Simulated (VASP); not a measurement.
# GaS monolayer and its bilayer, part 3 of 9

What are the lattice, gap and band positions of GaS monolayer, and what does a second sheet change?

VASP 6.6.1, plane waves and PAW; the level of theory is named at each step.

So far, gap on the k-mesh (eV): step 2 (relaxing the monolayer) 2.83; step 3 (a second relaxation) 2.83.

## Step 4: Vacuum level and density of states

Level of this step: r2SCAN with rVV10; plane waves and PAW (Ga, S) (VASP).

A static run writes the electrostatic potential without exchange and correlation (LVHAR), which is flat in the vacuum and gives the level to count from. The dipole correction cancels the field that unlike faces would set up across the vacuum.

File INCAR:

```
SYSTEM = GaS
PREC = Normal
ENCUT = 350
EDIFF = 1E-06
NELM = 120
ISMEAR = 0
SIGMA = 0.03
LREAL = .FALSE.
ALGO = Normal
METAGGA = R2SCAN
LUSE_VDW = .TRUE.
IVDW_NL = 2
BPARAM = 11.95
CPARAM = 0.0093
LASPH = .TRUE.
NBANDS = 15
LORBIT = 11
LWAVE = .FALSE.
LCHARG = .TRUE.
IDIPOL = 3
LDIPOL = .TRUE.
DIPOL = 0.5 0.5 0.5
LVHAR = .TRUE.
LVACPOTAV = .TRUE.
NEDOS = 1500
LELF = .TRUE.
```

File POSCAR:

```
GaS
1.0
    3.5826026901      0.0000000000      0.0000000000
   -1.7913013451      3.1026249413      0.0000000000
    0.0000000000      0.0000000000     22.0000000000
Ga S
2 2
Direct
    0.3333333333      0.6666666667      0.4446350954
    0.3333333333      0.6666666667      0.5553649046
    0.6666666667      0.3333333333      0.3953855115
    0.6666666667      0.3333333333      0.6046144885
```

File KPOINTS:

```
Automatic mesh
0
Gamma
12 12 1
0 0 0
```

File KPOINTS_OPT:

```
Line mode
14
Line-mode
Reciprocal
  0.00000000   0.00000000   0.00000000 GAMMA
  0.50000000   0.00000000   0.00000000 M

  0.50000000   0.00000000   0.00000000 M
  0.33333333   0.33333333   0.00000000 K

  0.33333333   0.33333333   0.00000000 K
  0.00000000   0.00000000   0.00000000 GAMMA
```

Potentials, in the order of the species: Ga and S (PBE family, release 64).

The run is started by

```bash
> mpirun -np 4 vasp_std
```

Output:

```text
[banner, memory and clock lines left out]
running    4 mpi-ranks, on    1 nodes
 distrk:  each k-point on    4 cores,    1 groups
 distr:  one band on    1 cores,    4 groups

 POSCAR found type information on POSCAR GaS
 POSCAR found :  2 types and       4 ions
 [... a notice as in an earlier step ...]

 [... a notice as in an earlier step ...]

 LDA part: xc-table for (None), standard interpolation
|                                                                             |
|           W    W    AA    RRRRR   N    N  II  N    N   GGGG   !!!           |
|           W    W   A  A   R    R  NN   N  II  NN   N  G    G  !!!           |
|           W    W  A    A  R    R  N N  N  II  N N  N  G       !!!           |
|           W WW W  AAAAAA  RRRRR   N  N N  II  N  N N  G  GGG   !            |
|           WW  WW  A    A  R   R   N   NN  II  N   NN  G    G                |
|           W    W  A    A  R    R  N    N  II  N    N   GGGG   !!!           |
|                                                                             |
|     The number of bands has been changed from the values supplied in        |
|     The orbitals not found in the WAVECAR file will be initialized with     |
|     random numbers, which is usually adequate. For correlated               |
|     calculations, however, you should redo the groundstate calculation.     |
|     I found NBANDS = 15. Now, NBANDS = 16.                                  |
|                                                                             |

 POSCAR, INCAR and KPOINTS ok, starting setup
 FFT: planning ... GRIDC
 FFT: planning ... GRID_SOFT
 FFT: planning ... GRID
 WAVECAR not read
 entering main loop
       N       E                     dE             d eps       ncg     rms          rms(c)
Total rVV10 correction in eV:      0.5347773    23.5777878
DAV:   1     0.776461119342E+02    0.77646E+02   -0.49112E+03   608   0.599E+02
DAV:   2    -0.311895849498E+02   -0.10884E+03   -0.10266E+03   832   0.137E+02
DAV:   3    -0.441338753085E+02   -0.12944E+02   -0.12822E+02   856   0.549E+01
DAV:   4    -0.444515558225E+02   -0.31768E+00   -0.31722E+00   768   0.105E+01
DAV:   5    -0.444603158679E+02   -0.87600E-02   -0.87579E-02   872   0.176E+00    0.956E+00
Total rVV10 correction in eV:      0.5464323    23.5780722
DAV:   6    -0.414101412287E+02    0.30502E+01   -0.10792E+00   800   0.630E+00    0.752E+00
Total rVV10 correction in eV:      0.5656558    23.5789591
DAV:   7    -0.414315783934E+02   -0.21437E-01   -0.53280E-01   840   0.388E+00    0.108E+00
Total rVV10 correction in eV:      0.5621842    23.5787476
DAV:   8    -0.414151233654E+02    0.16455E-01   -0.64384E-02   744   0.145E+00    0.973E-01
Total rVV10 correction in eV:      0.5642292    23.5787158
DAV:   9    -0.414174354800E+02   -0.23121E-02   -0.54174E-03   800   0.440E-01    0.188E-01
Total rVV10 correction in eV:      0.5655811    23.5786019
DAV:  10    -0.414183084377E+02   -0.87296E-03   -0.58625E-04   760   0.171E-01    0.610E-02
Total rVV10 correction in eV:      0.5661878    23.5784525
DAV:  11    -0.414190249453E+02   -0.71651E-03   -0.29246E-04   768   0.106E-01    0.537E-02
Total rVV10 correction in eV:      0.5667100    23.5783657
DAV:  12    -0.414192590967E+02   -0.23415E-03   -0.55159E-05   792   0.504E-02    0.324E-02
Total rVV10 correction in eV:      0.5672799    23.5781325
DAV:  13    -0.414195559892E+02   -0.29689E-03   -0.10329E-04   696   0.569E-02    0.221E-02
Total rVV10 correction in eV:      0.5674245    23.5780299
DAV:  14    -0.414196902426E+02   -0.13425E-03   -0.11890E-05   768   0.212E-02    0.882E-03
Total rVV10 correction in eV:      0.5676724    23.5778646
DAV:  15    -0.414198926219E+02   -0.20238E-03   -0.32682E-05   696   0.280E-02    0.680E-03
Total rVV10 correction in eV:      0.5677249    23.5778000
DAV:  16    -0.414199629987E+02   -0.70377E-04   -0.12136E-05   768   0.158E-02    0.627E-03
Total rVV10 correction in eV:      0.5677376    23.5777893
DAV:  17    -0.414199803428E+02   -0.17344E-04   -0.54793E-06   696   0.121E-02    0.399E-03
Total rVV10 correction in eV:      0.5677193    23.5777945
DAV:  18    -0.414199911501E+02   -0.10807E-04   -0.63519E-06   672   0.115E-02    0.178E-03
Total rVV10 correction in eV:      0.5677113    23.5778022
DAV:  19    -0.414199979750E+02   -0.68249E-05   -0.65906E-07   712   0.611E-03    0.171E-03
Total rVV10 correction in eV:      0.5677089    23.5778128
Total rVV10 correction in eV:      0.5677087    23.5778078
DAV:  21    -0.414200034545E+02   -0.29274E-05   -0.25049E-07   640   0.382E-03    0.612E-04
Total rVV10 correction in eV:      0.5677079    23.5778080
DAV:  22    -0.414200040545E+02   -0.60006E-06   -0.10431E-07   616   0.296E-03
|                                                                             |
|           W    W    AA    RRRRR   N    N  II  N    N   GGGG   !!!           |
|           W    W   A  A   R    R  NN   N  II  NN   N  G    G  !!!           |
|           W    W  A    A  R    R  N N  N  II  N N  N  G       !!!           |
|           W WW W  AAAAAA  RRRRR   N  N N  II  N  N N  G  GGG   !            |
|           WW  WW  A    A  R   R   N   NN  II  N   NN  G    G                |
|           W    W  A    A  R    R  N    N  II  N    N   GGGG   !!!           |
|                                                                             |
|     Did not find any points to average over, which means that no vacuum     |
|     field-free region was found. Please increase the size of  your cell     |
|     in the dimension of the dipole correction to obtain accurate            |
|     workfunction values.                                                    |
|                                                                             |

Total rVV10 correction in eV:      0.5677084    23.5778049
Total rVV10 correction in eV:      0.5677079    23.5778066
   1 F= -.41420004E+02 E0= -.41420004E+02  d E =-.146634E-11
 Start KPOINTS_OPT (optional k-point list driver)
k-point batch [1-19\42]
       N       E                     dE             ncg
DAV:   1    -0.740908976823E+03   -0.63714E+04      608
DAV:   2    -0.276843410637E+04   -0.20275E+04      952
DAV:   3    -0.298837586789E+04   -0.21994E+03      776
DAV:   4    -0.299308388923E+04   -0.47080E+01      832
DAV:   5    -0.299321842714E+04   -0.13454E+00      832
DAV:   6    -0.299322500182E+04   -0.65747E-02      888
DAV:   7    -0.299322523777E+04   -0.23595E-03      856
DAV:   8    -0.299322525218E+04   -0.14406E-04      856
DAV:   9    -0.299322525268E+04   -0.49737E-06      640
[...]
k-point batch [39-42\42]
       N       E                     dE             ncg
DAV:   1     0.615729524050E+04   -0.22940E+03      128
DAV:   2     0.577398669156E+04   -0.38331E+03      200
DAV:   3     0.572053379028E+04   -0.53453E+02      168
DAV:   4     0.571946508199E+04   -0.10687E+01      184
DAV:   5     0.571944673407E+04   -0.18348E-01      176
DAV:   6     0.571944563565E+04   -0.10984E-02      200
DAV:   7     0.571944559831E+04   -0.37345E-04      184
DAV:   8     0.571944559816E+04   -0.14331E-06      144
```

The job ended after 36 s (4 MPI ranks of Intel Xeon 6975P-C (Granite Rapids), shared host; peak memory 0.71 GiB).

From OUTCAR (step 4):

```text
The static configuration has the point symmetry D_3h.

 Found     19 irreducible k-points:

   k-points           NKPTS =     19   k-points in BZ     NKDIM =     19   number of bands    NBANDS=     16

   NELECT =      18.0000    total number of electrons

 E-fermi :  -3.4666

 k-point     1 :       0.0000    0.0000    0.0000
  band No.  band energies     occupation
    ...
      5      -4.5242      2.00000
      6      -4.5242      2.00000
      7      -4.4217      2.00000
      8      -4.4217      2.00000
      9      -3.7008      2.00000
     10      -0.4011      0.00000
     11       0.6350      0.00000
     12       2.1723      0.00000
     13       2.1723      0.00000
     14       2.8229      0.00000
    ...

 k-point     5 :       0.3333   -0.0000    0.0000
  band No.  band energies     occupation
    ...
      5      -7.2307      2.00000
      6      -5.8456      2.00000
      7      -5.5943      2.00000
      8      -5.3933      2.00000
      9      -4.0656      2.00000
     10      -0.5163      0.00000
     11       0.1106      0.00000
     12       2.0674      0.00000
     13       2.1241      0.00000
     14       2.8401      0.00000
    ...

  Total        0.0072071      0.0072071     -0.0311496     -0.0000000     -0.0000000      0.0000000
  in kB        0.0472192      0.0472192     -0.2040858     -0.0000000     -0.0000000      0.0000000
  external PRESSURE =      -0.0365491 kB  Pullay stress =       0.0000000 kB

 POSITION                                       TOTAL-FORCE (eV/Angst)
 -----------------------------------------------------------------------------------
     -0.00000      2.06842      9.78197         0.000000     -0.000000     -0.005799
     -0.00000      2.06842     12.21803         0.000000     -0.000000      0.005799
      1.79130      1.03421      8.69848        -0.000000      0.000000      0.003200
      1.79130      1.03421     13.30152        -0.000000      0.000000     -0.003200
 -----------------------------------------------------------------------------------
    total drift:                                0.000010     -0.000006      0.000000

  FREE ENERGIE OF THE ION-ELECTRON SYSTEM (eV)
  ---------------------------------------------------
  free  energy   TOTEN  =       -41.4200040545 eV

  energy  without entropy=      -41.4200040545  energy(sigma->0) =      -41.42000405

 vacuum level on the upper side and lower side of the slab         2.924         2.924

[... 13 parts as in an earlier step ...]

[... 1 further part left out ...]
```

Numbers from this step:

```
Fermi energy                                      : -3.467 eV
least gap on mesh and path                        : 2.829 eV
least direct gap on mesh and path                 : 3.300 eV
vacuum levels                                     : 2.924, 2.924 eV
ionisation potentials of the upper and lower face : 6.525, 6.525 eV
electron affinities of the upper and lower face   : 3.697, 3.697 eV
```

The electronic bands at the labelled points (eV, zero at the valence-band top; v1 is the highest filled band, c1 the lowest empty one):

| point | v4 | v3 | v2 | v1 | c1 | c2 | c3 | c4 |
| --- | --- | --- | --- | --- | --- | --- | --- | --- |
| Γ | -0.92 | -0.82 | -0.82 | -0.10 | 3.20 | 4.24 | 5.77 | 5.77 |
| M | -2.27 | -2.05 | -1.92 | -1.26 | 2.83 | 3.24 | 5.07 | 5.28 |
| K | -3.95 | -2.32 | -1.66 | -1.43 | 2.98 | 4.42 | 5.44 | 6.28 |
| Γ | -0.92 | -0.82 | -0.82 | -0.10 | 3.20 | 4.24 | 5.77 | 5.77 |

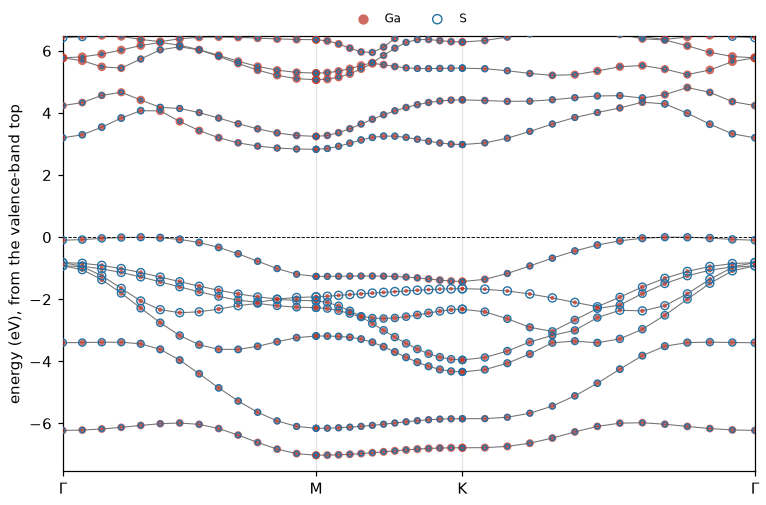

Electronic bands along the path; dots are coloured as in the legend, and their area grows with the weight.

Zero at the Fermi level. The planar average of the electrostatic potential by height:

| height (Å) | planar average of the electrostatic potential (eV) |
| --- | --- |
| 0 | 6.39 |
| 2 | 6.39 |
| 4 | 6.39 |
| 6 | 6.38 |
| 8 | 1.39 |
| 10 | -1.10 |
| 12 | -1.10 |
| 14 | 1.39 |
| 16 | 6.38 |
| 18 | 6.39 |
| 20 | 6.39 |

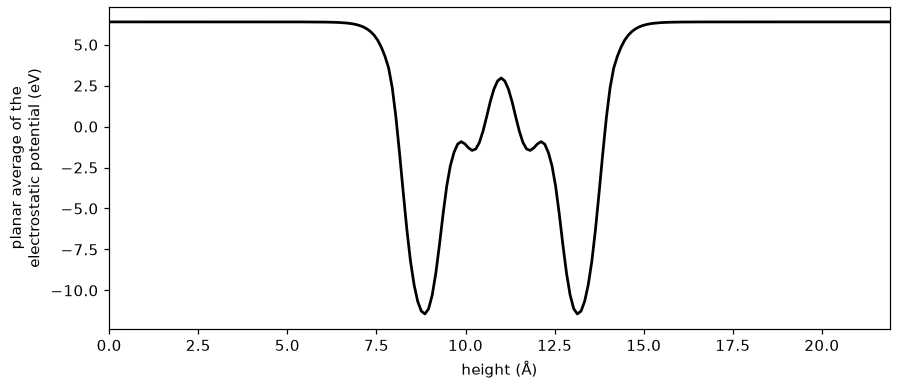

Planar average of the electrostatic potential, plotted against height.

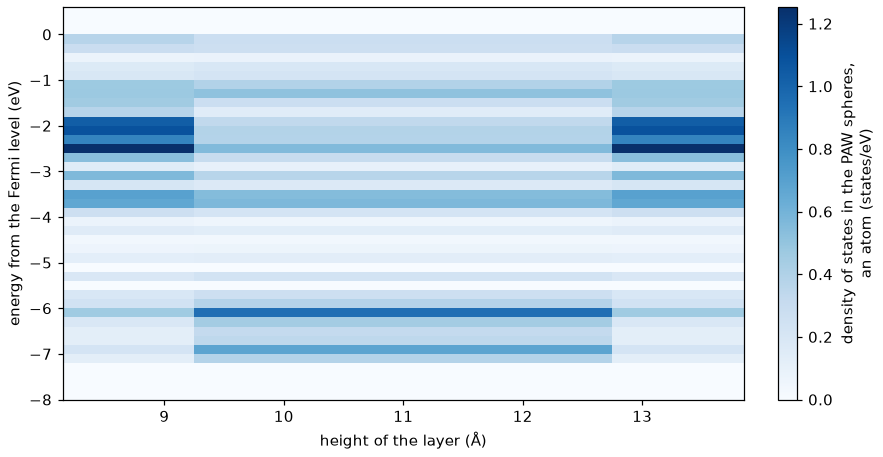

Density of states in the PAW spheres, an atom over height of the layer and energy from the Fermi level.

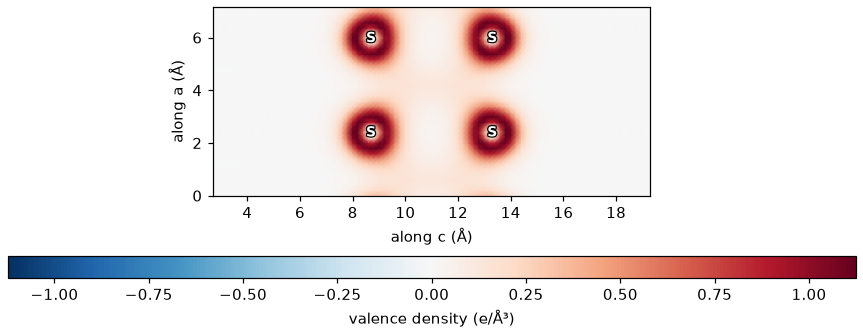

Valence density in the ca plane at fractional y = 0.333, with atoms of S within 0.2 Å of it. It is the smooth field of the valence electrons, not physical close to the nuclei. The far vacuum is left out of the map.

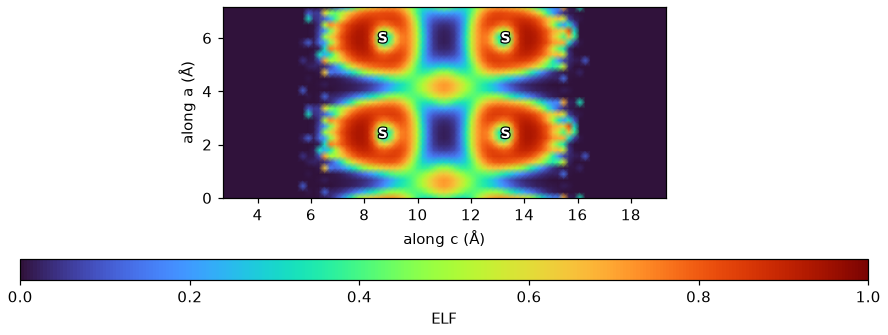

ELF in the ca plane at fractional y = 0.333, with atoms of S within 0.2 Å of it. It is the smooth field of the valence electrons, not physical close to the nuclei. The far vacuum is left out of the map.

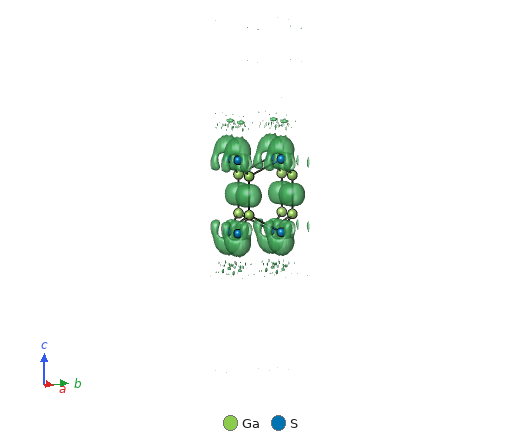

Surface of ELF = 0.85. 2×2×1 cells are drawn.

The map of layer states is cut here 0.5 eV above the Fermi level, so it leaves out the states above that.

The vacuum level lies 6.53 eV above the highest filled level at the upper face; both faces agree, as the slab has next to no dipole.

The program found no field-free point at its default tolerance, but its printed level agrees with the flat part of the planar average.

(Continued in part 4 of 9.)

[Lines on the potential files, build, host, timing and source positions are cut from VASP's logs without a mark.]

[Logs are printed without paths, hosts, clocks, repeated set-up lines and the standing remarks that a program may print on its own settings, such as how far it seeks lower states.]

[Hosts, paths, dates, database ids (printed as entryN), source tags and the programs' standing remarks are cut or masked in the printed files.]

[Runs that stopped without an error message from VASP are left out.]

[In band tables of VASP the shares of atoms and orbitals are scaled to a sum of 1 inside the atoms' spheres.]
